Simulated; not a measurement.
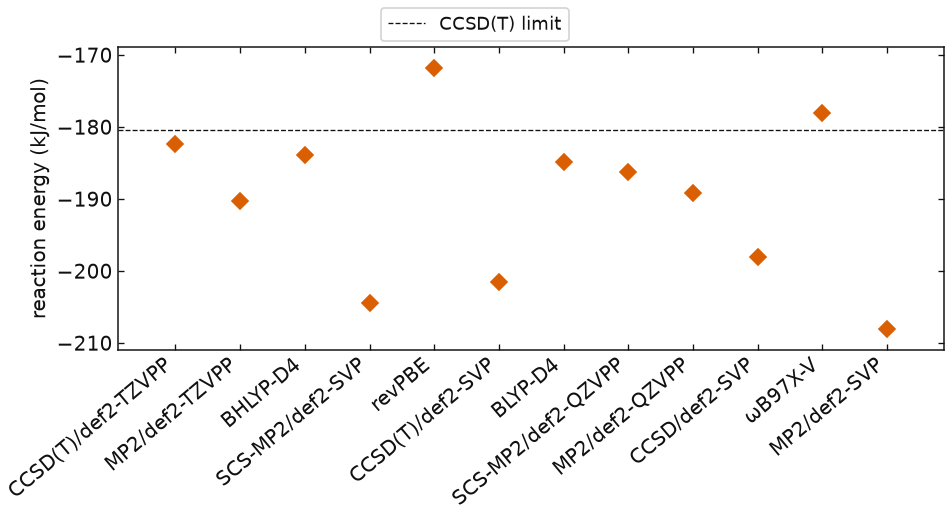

Electronic reaction energy of B₂SiH₅OF (B[SiH2]OBF) + C₃H₉N (CC(C)N) → C₃H₁₀BN (BNC(C)C) + BSiH₄OF (FBO[SiH3]) (SMILES in brackets) at several levels (functionals in def2-TZVPP unless a basis is named), isolated molecules at PBE0-D4 triple-zeta geometries, minima by their frequencies, no zero-point or thermal terms. The line is frozen-core CCSD(T) at the basis limit (MP2 extrapolated from triple and quadruple zeta, plus CCSD(T) less MP2 in a smaller set). No dispersion term is added to revPBE. The distance of CCSD(T)/def2-TZVPP, MP2/def2-TZVPP, SCS-MP2/def2-SVP, CCSD(T)/def2-SVP, SCS-MP2/def2-QZVPP, MP2/def2-QZVPP, CCSD/def2-SVP and MP2/def2-SVP to the limit includes basis error.

**What do zero-point energy and temperature add?**

Zero-point change 1.4 kJ/mol; at 298.15 K and 1 bar the CCSD(T) limit plus thermal terms gives an enthalpy of reaction of −180.8 and a free energy of −177.1 kJ/mol (harmonic PBE0-D4 modes, ideal gas).

**Give the values.**

```tsv
level	kJ/mol	less CCSD(T) limit
CCSD(T)/def2-TZVPP	−182.4	−2.0
MP2/def2-TZVPP	−190.2	−9.8
BHLYP-D4	−183.9	−3.5
SCS-MP2/def2-SVP	−204.4	−24.0
revPBE	−171.8	8.6
CCSD(T)/def2-SVP	−201.5	−21.1
BLYP-D4	−184.9	−4.5
SCS-MP2/def2-QZVPP	−186.2	−5.8
MP2/def2-QZVPP	−189.2	−8.8
CCSD/def2-SVP	−198.0	−17.6
ωB97X-V	−178.0	2.4
MP2/def2-SVP	−208.0	−27.6
CCSD(T) limit	−180.4	0.0
```

Caveats: one conformer of each flexible molecule.
